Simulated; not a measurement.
# Nudged elastic band of SbSi$_{62}$ (part 1 of 4)

System: SbSi$_{62}$ (defect cell, 63 atoms in the cell).
Method: DFT PBE-D3(BJ), scalar-relativistic, plane waves, PAW, PAW set soft_1, spin-polarised.

One setting was made poor on purpose. It belongs to a series of runs on one base structure; here: band between the two ends.

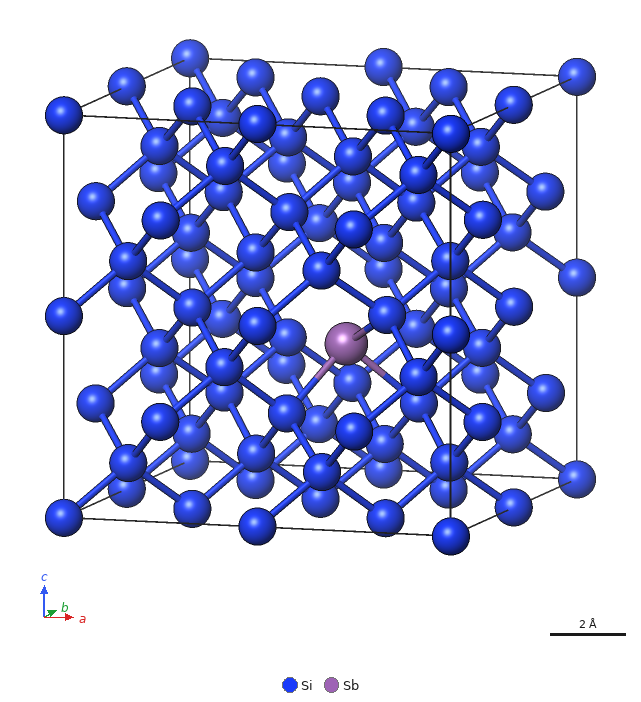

The input geometry (ball-and-stick view of the cell of the calculation, seen slightly off an axis). An atom can appear more than once, as a periodic image. Near neighbours in the periodic cell (some may lie outside the picture): Si has 4 Si at 2.33 to 2.38 Å; Si has 1 Sb at 2.63 to 2.64 Å and 3 Si at 2.33 to 2.34 Å; Sb has 3 Si at 2.63 to 2.64 Å; Si has 3 Si at 2.33 to 2.36 Å.

### The input
```yaml
crystal:
  lattice:
    - [10.86, 0.0, 0.0]
    - [0.0, 10.86, 0.0]
    - [0.0, 0.0, 10.86]
  atoms:
    - { symbol: Si, position: [0.50106003, 0.00022787, 0.00063199] }
    - { symbol: Si, position: [0.62685235, 0.12589591, 0.12402834] }
    - { symbol: Si, position: [0.7510516, 0.24974593, -0.00238773] }
    - { symbol: Si, position: [0.87497073, 0.37385165, 0.12409212] }
    - { symbol: Si, position: [0.75120397, -0.0005237, 0.2481045] }
    - { symbol: Si, position: [0.87743826, 0.12337432, 0.37207472] }
    - { symbol: Si, position: [0.00128667, -0.00049697, -0.00066878] }
    - { symbol: Si, position: [0.12655143, 0.12475154, 0.12349153] }
    - { symbol: Si, position: [0.25135525, 0.24972413, -0.0022497] }
    - { symbol: Si, position: [0.37571815, 0.37460026, 0.12299776] }
    - { symbol: Si, position: [0.50125788, 0.49953717, -0.00122212] }
    - { symbol: Si, position: [0.62627975, 0.62492594, 0.12309164] }
    - { symbol: Si, position: [0.7509825, 0.74934381, -0.00224308] }
    - { symbol: Si, position: [0.87597556, 0.87423041, 0.12346156] }
    - { symbol: Si, position: [0.25033502, -0.00161214, 0.24940374] }
    - { symbol: Si, position: [0.37562771, 0.12277415, 0.37350392] }
    - { symbol: Si, position: [0.49662153, 0.24671018, 0.24663799] }
    - { symbol: Sb, position: [0.60054362, 0.40006977, 0.40259496] }
    - { symbol: Si, position: [0.75408607, 0.50394828, 0.24677966] }
    - { symbol: Si, position: [0.87796386, 0.62509425, 0.37355639] }
    - { symbol: Si, position: [0.50136804, -0.00069817, 0.49908514] }
    - { symbol: Si, position: [0.62632141, 0.12361307, 0.62469636] }
    - { symbol: Si, position: [0.75671577, 0.24409582, 0.50340318] }
    - { symbol: Si, position: [0.87720892, 0.37458339, 0.62464801] }
    - { symbol: Si, position: [0.75036683, -0.00124912, 0.75042881] }
    - { symbol: Si, position: [0.87642852, 0.12439767, 0.87378594] }
    - { symbol: Si, position: [0.00054116, 0.49967975, 0.00059112] }
    - { symbol: Si, position: [0.12718948, 0.62526097, 0.12556094] }
    - { symbol: Si, position: [0.25214454, 0.74860899, -0.00107559] }
    - { symbol: Si, position: [0.3754854, 0.87358365, 0.12554844] }
    - { symbol: Si, position: [0.0014209, 0.2495624, 0.24816926] }
    - { symbol: Si, position: [0.12589901, 0.37408241, 0.37378445] }
    - { symbol: Si, position: [0.25347055, 0.49831896, 0.251564] }
    - { symbol: Si, position: [0.37564438, 0.62510819, 0.37641339], spin: -0.06 }
    - { symbol: Si, position: [0.50272172, 0.74719791, 0.25178512] }
    - { symbol: Si, position: [0.62681086, 0.87502002, 0.3738353] }
    - { symbol: Si, position: [0.00108569, -0.00034876, 0.50054345] }
    - { symbol: Si, position: [0.12598876, 0.12575351, 0.62486655] }
    - { symbol: Si, position: [0.25166776, 0.2491425, 0.49793852] }
    - { symbol: Si, position: [0.37374407, 0.37636583, 0.62238835], spin: 0.13 }
    - { symbol: Si, position: [0.62405059, 0.62713971, 0.62218518], spin: 0.12 }
    - { symbol: Si, position: [0.75162996, 0.74908012, 0.49800573] }
    - { symbol: Si, position: [0.87506106, 0.8747525, 0.62492914] }
    - { symbol: Si, position: [0.25104615, 0.00014822, 0.74941653] }
    - { symbol: Si, position: [0.37660984, 0.12571217, 0.87288471] }
    - { symbol: Si, position: [0.50135965, 0.25185583, 0.74624345] }
    - { symbol: Si, position: [0.62560449, 0.37521716, 0.87284131] }
    - { symbol: Si, position: [0.74874786, 0.4994686, 0.74606269] }
    - { symbol: Si, position: [0.87498448, 0.62412993, 0.8728597] }
    - { symbol: Si, position: [0.0022902, 0.75041384, 0.24936874] }
    - { symbol: Si, position: [0.12550433, 0.87519533, 0.37535818] }
    - { symbol: Si, position: [0.00161088, 0.49949545, 0.49909945] }
    - { symbol: Si, position: [0.125512, 0.62477371, 0.62478273] }
    - { symbol: Si, position: [0.2516367, 0.74916479, 0.50054541] }
    - { symbol: Si, position: [0.37600433, 0.87538088, 0.62471885] }
    - { symbol: Si, position: [0.00200194, 0.25046529, 0.75039299] }
    - { symbol: Si, position: [0.12530316, 0.37608538, 0.87550007] }
    - { symbol: Si, position: [0.25100587, 0.49979832, 0.74906339] }
    - { symbol: Si, position: [0.37682254, 0.62402696, 0.87346849] }
    - { symbol: Si, position: [0.50093668, 0.74990029, 0.74905245] }
    - { symbol: Si, position: [0.62467654, 0.87552511, 0.87553477] }
    - { symbol: Si, position: [0.00068973, 0.74968628, 0.74950131] }
    - { symbol: Si, position: [0.12605862, 0.87476522, 0.87466126] }
magnetization:
  spin_polarized: true
basis:
  ecutwfc: 300.0
kpoints:
  mp_grid: { grid: [1, 1, 1] }
hamiltonian:
  xc: pbe
  dispersion: d3bj
  pseudopotentials: { kind: paw, paw: { folder: soft_1 } }
scf:
  occupations: { method: gaussian, width: 0.02 }
  lower_state_search: "off"
  max_iter: 90
neb:
  images: 3
  f_tol: 0.05
  max_iterations: 50
  order_check: false
  final_atoms:
    - { symbol: Si, position: [0.5004737, -2.188e-05, -2.188e-05] }
    - { symbol: Si, position: [0.62568648, 0.12568706, 0.12568706] }
    - { symbol: Si, position: [0.74985474, 0.25014526, -0.00035857] }
    - { symbol: Si, position: [0.87431294, 0.37431352, 0.12568706] }
    - { symbol: Si, position: [0.74985474, -0.00035857, 0.25014526] }
    - { symbol: Si, position: [0.87431294, 0.12568706, 0.37431352] }
    - { symbol: Si, position: [-0.00016208, 0.00016208, 0.00016208] }
    - { symbol: Si, position: [0.12527223, 0.12550456, 0.12550456] }
    - { symbol: Si, position: [0.25097562, 0.2502087, 0.00090858] }
    - { symbol: Si, position: [0.37672886, 0.37597735, 0.12759888] }
    - { symbol: Si, position: [0.49945645, 0.50054355, 0.00057435] }
    - { symbol: Si, position: [0.62402265, 0.62327114, 0.12759888] }
    - { symbol: Si, position: [0.7497913, 0.74902438, 0.00090858] }
    - { symbol: Si, position: [0.87449544, 0.87472777, 0.12550456] }
    - { symbol: Si, position: [0.25097562, 0.00090858, 0.2502087] }
    - { symbol: Si, position: [0.37672886, 0.12759888, 0.37597735] }
    - { symbol: Si, position: [0.50388567, 0.25108905, 0.25108905] }
    - { symbol: Sb, position: [0.52503121, 0.47496879, 0.47496879] }
    - { symbol: Si, position: [0.74891095, 0.49611433, 0.25108905] }
    - { symbol: Si, position: [0.87240112, 0.62327114, 0.37597735] }
    - { symbol: Si, position: [0.49945645, 0.00057435, 0.50054355] }
    - { symbol: Si, position: [0.62402265, 0.12759888, 0.62327114] }
    - { symbol: Si, position: [0.74891095, 0.25108905, 0.49611433] }
    - { symbol: Si, position: [0.87240112, 0.37597735, 0.62327114] }
    - { symbol: Si, position: [0.7497913, 0.00090858, 0.74902438] }
    - { symbol: Si, position: [0.87449544, 0.12550456, 0.87472777] }
    - { symbol: Si, position: [2.188e-05, 0.4995263, -2.188e-05] }
    - { symbol: Si, position: [0.1237581, 0.62502765, 0.12498497] }
    - { symbol: Si, position: [0.24943892, 0.75056108, 0.00045877] }
    - { symbol: Si, position: [0.37497235, 0.8762419, 0.12498497] }
    - { symbol: Si, position: [0.00035857, 0.25014526, 0.25014526] }
    - { symbol: Si, position: [0.12419653, 0.37556193, 0.37556193] }
    - { symbol: Si, position: [0.24850685, 0.50021998, 0.24977336] }
    - { symbol: Si, position: [0.37040806, 0.62959194, 0.37048581] }
    - { symbol: Si, position: [0.49978002, 0.75149315, 0.24977336] }
    - { symbol: Si, position: [0.62443807, 0.87580347, 0.37556193] }
    - { symbol: Si, position: [2.188e-05, -2.188e-05, 0.4995263] }
    - { symbol: Si, position: [0.1237581, 0.12498497, 0.62502765] }
    - { symbol: Si, position: [0.24850685, 0.24977336, 0.50021998] }
    - { symbol: Si, position: [0.37040806, 0.37048581, 0.62959194] }
    - { symbol: Si, position: [0.62951419, 0.62959194, 0.62959194] }
    - { symbol: Si, position: [0.75022664, 0.75149315, 0.50021998] }
    - { symbol: Si, position: [0.87501503, 0.8762419, 0.62502765] }
    - { symbol: Si, position: [0.24943892, 0.00045877, 0.75056108] }
    - { symbol: Si, position: [0.37497235, 0.12498497, 0.8762419] }
    - { symbol: Si, position: [0.49978002, 0.24977336, 0.75149315] }
    - { symbol: Si, position: [0.62443807, 0.37556193, 0.87580347] }
    - { symbol: Si, position: [0.75022664, 0.50021998, 0.75149315] }
    - { symbol: Si, position: [0.87501503, 0.62502765, 0.8762419] }
    - { symbol: Si, position: [-0.00090858, 0.74902438, 0.2502087] }
    - { symbol: Si, position: [0.12468809, 0.87531191, 0.37549145] }
    - { symbol: Si, position: [-0.00057435, 0.50054355, 0.50054355] }
    - { symbol: Si, position: [0.12420434, 0.62567362, 0.62567362] }
    - { symbol: Si, position: [0.24935442, 0.75064558, 0.50134887] }
    - { symbol: Si, position: [0.37432638, 0.87579566, 0.62567362] }
    - { symbol: Si, position: [-0.00090858, 0.2502087, 0.74902438] }
    - { symbol: Si, position: [0.12468809, 0.37549145, 0.87531191] }
    - { symbol: Si, position: [0.24935442, 0.50134887, 0.75064558] }
    - { symbol: Si, position: [0.37432638, 0.62567362, 0.87579566] }
    - { symbol: Si, position: [0.49865113, 0.75064558, 0.75064558] }
    - { symbol: Si, position: [0.62450855, 0.87531191, 0.87531191] }
    - { symbol: Si, position: [-0.00045877, 0.75056108, 0.75056108] }
    - { symbol: Si, position: [0.12446002, 0.87553998, 0.87553998] }
```

Run on 4 threads of AMD EPYC (Zen 3), 24 GiB of memory available, shared host.

Launch command:
```bash
dft run input.yaml --threads 4 --pin off --max-ram 10240MiB --backend cpu --events-out ev --progress --plain --runs-dir out
```

### What the program printed
```
Warning: neb: disabling space-group detection — the band's intermediate images generally break the endpoint symmetry, so no spatial operation reduces the k-mesh or symmetrises the density, except that a semilocal band can use its path's symmetry ahead of convergence; time reversal is kept, so that k and −k are solved as one point where they differ and the mesh holds both, and exact exchange and, on two spinor components, a DFT+U term hold to it where the run has them: on two components no moment then forms, and a state that bears one, which a typed moment (crystal.atoms[].spin; refused beside efield: under a hybrid functional) reaches, can lie lower, under hf by electronvolts; crystal.symmetry.detect: false (a key that needs symmetry detection or time reversal refuses this as the deck is read) with time_reversal: false beside it drops time reversal too
Warning: basis.ecutwfc = 300 eV is below the records' recommended 420 eV, and the density's cutoff is lower with it unless basis.ecutrho_ratio is high enough to keep the records' density cutoff: compare with a run at a higher cutoff
Engine: dft, x86_64-unknown-linux-gnu
Pseudopotentials: kind: paw
Pseudopotential: Si, paw, valence charge 4, recommended cutoff 420 eV (normal), [file]
Pseudopotential: Sb, paw, valence charge 15, recommended cutoff 420 eV (normal), [file]
Functional definition: PBE
  parameter kappa = 0.804
  parameter beta = 0.06672455060314922
  exchange = pbe_x(kappa = kappa, mu = beta*pi^2/3)
  correlation = pbe_c(beta = beta)
parallel-image band execution: 3 concurrent image workers
NEB image 0
Crystal: 63 atoms, lattice volume = 1280.824 Å³
Basis set: ecut = 300 eV, 15203 PW (Γ), exchange–correlation on 128×128×128 points (8 copies of the dense FFT grid, shifted against one another)
Bands: 195, of which v1, the nominal top of the filled ones, is band 132 counted from 1 (131 counted from 0)
Symmetry: 1 space group operations
k-points: 1
Non-local potential: Si, projectors of the file, l = 0: 2, l = 1: 2, l = 2: 1
Non-local potential: Sb, projectors of the file, l = 0: 2, l = 1: 2, l = 2: 2, l = 3: 1
PAW form: soft (Blöchl's): semilocal exchange-correlation on the pseudo side does not see the compensation charge
PAW one-centre angular grid: Si, 110 points (default); XC on 64 Gauss nodes
PAW one-centre angular grid: Sb, 590 points (default); XC on 64 Gauss nodes
Initial density: superposition of atomic densities (chi_scale 0.1, normalization cell)
Starting moments: Σ|m| = 0.31 μB on 3 of 63 sites
Initial wavefunctions: pseudopotential atomic-orbital guess
Functional: x = pbe(κ = 0.804, μ = 0.2195149727645171), c = pbe(β = 0.06672455060314922)
SCF iter   1: F=—  HF=-45921.513663 eV  |F-HF|=—  |Δ(HF+E_count)|=         —  Δρ=2.37e-2 (↑2.37e-2 ↓2.37e-2)  dr2=2.84e1  dr2_m=6.33e-3  M=0.708 μB ∫|m|=0.783 μB  β_m=0.30  ethr=3.10e-3  ⟨swp⟩=7.0  Hψ=2031  notcnv=0  defer=46
preconditioner: auto → Resta (q_TF=auto, 2.096 Å⁻¹)  ε∞=5.2  [insulator: Δε(μ)=0.030 eV  Ē_g=8.020 eV  σ=0.020 eV  W_gap=0.71  n_scr=202 (ndim 8)  ℏωp=16.5 eV  f_vac=0.000  D(μ)=33.94/eV (n_scr^D=250)  ε∞_Penn≈5.2]
spin=Collinear: Resta preconditioning applied to the charge; magnetization (m = ρ↑ − ρ↓) channel mixes plain (no charge-response kernel on spin).
SCF iter   2: F=—  HF=-45918.526921 eV  |F-HF|=—  |Δ(HF+E_count)|=    2.99e0  Δρ=1.78e-2 (↑1.78e-2 ↓1.77e-2)  dr2=1.54e1  dr2_m=1.05e-2  M=0.980 μB ∫|m|=1.058 μB  β_m=0.30  ethr=3.10e-3  ⟨swp⟩=1.0  Hψ=450  notcnv=0  defer=54
SCF iter   3: F=—  HF=-45915.061700 eV  |F-HF|=—  |Δ(HF+E_count)|=    3.47e0  Δρ=2.90e-3 (↑2.90e-3 ↓2.55e-3)  dr2=9.13e-1  dr2_m=4.89e-3  M=0.990 μB ∫|m|=1.040 μB  β_m=0.30  ethr=3.10e-3  ⟨swp⟩=3.0  Hψ=496  notcnv=0  defer=54
SCF iter   4: F=—  HF=-45915.053652 eV  |F-HF|=—  |Δ(HF+E_count)|=   8.05e-3  Δρ=1.52e-3 (↑1.52e-3 ↓1.32e-3)  dr2=1.24e-1  dr2_m=4.06e-3  M=1.000 μB ∫|m|=1.171 μB  β_m=0.30  ethr=3.47e-4  ⟨swp⟩=2.0  Hψ=468  notcnv=0  defer=112
SCF iter   5: F=—  HF=-45915.100540 eV  |F-HF|=—  |Δ(HF+E_count)|=   4.69e-2  Δρ=1.20e-3 (↑1.20e-3 ↓1.10e-3)  dr2=4.99e-2  dr2_m=2.78e-3  M=1.000 μB ∫|m|=1.224 μB  β_m=1.00  ethr=4.73e-5  ⟨swp⟩=2.0  Hψ=362  notcnv=0  defer=112
SCF iter   6: F=—  HF=-45915.159447 eV  |F-HF|=—  |Δ(HF+E_count)|=   5.89e-2  Δρ=5.14e-4 (↑5.14e-4 ↓5.06e-4)  dr2=9.27e-3  dr2_m=1.10e-3  M=1.000 μB ∫|m|=1.417 μB  β_m=1.00  ethr=1.90e-5  ⟨swp⟩=2.5  Hψ=554  notcnv=0  defer=112
SCF iter   7: F=—  HF=-45915.176061 eV  |F-HF|=—  |Δ(HF+E_count)|=   1.66e-2  Δρ=2.80e-4 (↑2.73e-4 ↓2.80e-4)  dr2=2.30e-3  dr2_m=5.22e-4  M=1.000 μB ∫|m|=1.541 μB  β_m=1.00  ethr=3.53e-6  ⟨swp⟩=2.0  Hψ=546  notcnv=0  defer=112
SCF iter   8: F=—  HF=-45915.179440 eV  |F-HF|=—  |Δ(HF+E_count)|=   3.38e-3  Δρ=1.60e-4 (↑1.60e-4 ↓1.47e-4)  dr2=1.93e-4  dr2_m=2.42e-4  M=1.000 μB ∫|m|=1.624 μB  β_m=1.00  ethr=8.76e-7  ⟨swp⟩=2.5  Hψ=541  notcnv=0  defer=112
SCF iter   9: F=—  HF=-45915.180407 eV  |F-HF|=—  |Δ(HF+E_count)|=   9.67e-4  Δρ=1.15e-4 (↑9.72e-5 ↓1.15e-4)  dr2=9.94e-5  dr2_m=1.20e-4  M=1.000 μB ∫|m|=1.683 μB  β_m=0.30  ethr=7.33e-8  ⟨swp⟩=3.0  Hψ=718  notcnv=0  defer=112
Mixer restart at iter 9: flushing history
spin-set hold released at iteration 9 (site moments contracting): the magnetisation degrees of freedom join the quasi-Newton model from the next iteration; the mixer history was flushed
SCF iter  10: F=—  HF=-45915.181074 eV  |F-HF|=—  |Δ(HF+E_count)|=   6.66e-4  Δρ=9.65e-5 (↑8.78e-5 ↓9.65e-5)  dr2=5.16e-5  dr2_m=9.20e-5  M=1.000 μB ∫|m|=1.694 μB  β_m=0.65  ethr=3.78e-8  ⟨swp⟩=2.0  Hψ=599  notcnv=0  defer=112
SCF iter  11: F=—  HF=-45915.181460 eV  |F-HF|=—  |Δ(HF+E_count)|=   3.87e-4  Δρ=5.23e-5 (↑3.77e-5 ↓5.23e-5)  dr2=2.43e-5  dr2_m=2.28e-5  M=1.000 μB ∫|m|=1.741 μB  β_m=0.82  ethr=1.96e-8  ⟨swp⟩=4.0  Hψ=763  notcnv=0  defer=112
SCF iter  12: F=—  HF=-45915.181538 eV  |F-HF|=—  |Δ(HF+E_count)|=   7.78e-5  Δρ=2.79e-5 (↑2.79e-5 ↓2.65e-5)  dr2=2.84e-6  dr2_m=8.37e-6  M=1.000 μB ∫|m|=1.761 μB  β_m=0.91  ethr=9.24e-9  ⟨swp⟩=3.5  Hψ=709  notcnv=0  defer=112
SCF iter  13: F=—  HF=-45915.181608 eV  |F-HF|=—  |Δ(HF+E_count)|=   6.98e-5  Δρ=2.23e-6 (↑2.23e-6 ↓1.95e-6)  dr2=3.21e-7  dr2_m=2.48e-8  M=1.000 μB ∫|m|=1.794 μB  β_m=0.94  ethr=1.08e-9  ⟨swp⟩=4.0  Hψ=935  notcnv=0  defer=112
iter 14 did not close the SCF: its close was put off for a magnetic moment that had not settled (scf_convergence_deferred on its scf_iter line)
SCF iter  14: F=-45915.181608 eV  HF=-45915.181608 eV  |F-HF|=5.48e-8  |Δ(HF+E_count)|=   1.34e-7  Δρ=1.03e-6 (↑7.26e-7 ↓1.03e-6)  dr2=9.95e-8  dr2_m=3.54e-9  M=1.000 μB ∫|m|=1.794 μB  β_m=0.93  ethr=3.80e-11  ⟨swp⟩=5.0  Hψ=1176  notcnv=0
iter 15 did not close the SCF: its close was put off for a magnetic moment that had not settled (scf_convergence_deferred on its scf_iter line)
SCF iter  15: F=-45915.181608 eV  HF=-45915.181608 eV  |F-HF|=1.02e-8  |Δ(HF+E_count)|=   1.42e-8  Δρ=5.44e-7 (↑5.44e-7 ↓3.42e-7)  dr2=2.37e-8  dr2_m=1.29e-9  M=1.000 μB ∫|m|=1.794 μB  β_m=0.96  ethr=3.78e-11  ⟨swp⟩=3.0  Hψ=1014  notcnv=0
SCF iter  16: F=-45915.181608 eV  HF=-45915.181608 eV  |F-HF|=3.41e-9  |Δ(HF+E_count)|=   7.06e-9  Δρ=2.16e-7 (↑2.16e-7 ↓2.04e-7)  dr2=5.87e-9  dr2_m=2.03e-10  M=1.000 μB ∫|m|=1.794 μB  ethr=9.01e-12  ⟨swp⟩=2.0  Hψ=1042  notcnv=0
SCF 1 converged in 16 iterations: F = -45915.181608 eV  dr2 = 5.87e-9
  greatest PAW one-centre occupation: 0.996 electrons in one spin orbital (limit 2), on the Sb atom at site 17 (counted from 0), in its partial waves of l = 2
NSCF: frozen V_eff on 1 k-points
NEB image 4
```

Time and hardware: the PBE-D3(BJ) path search behind this (63 atoms in its input) took 4.8 min (wall time) on 4 threads of AMD EPYC 7B13 (Zen 3). The machine was shared, and the program was a development build.
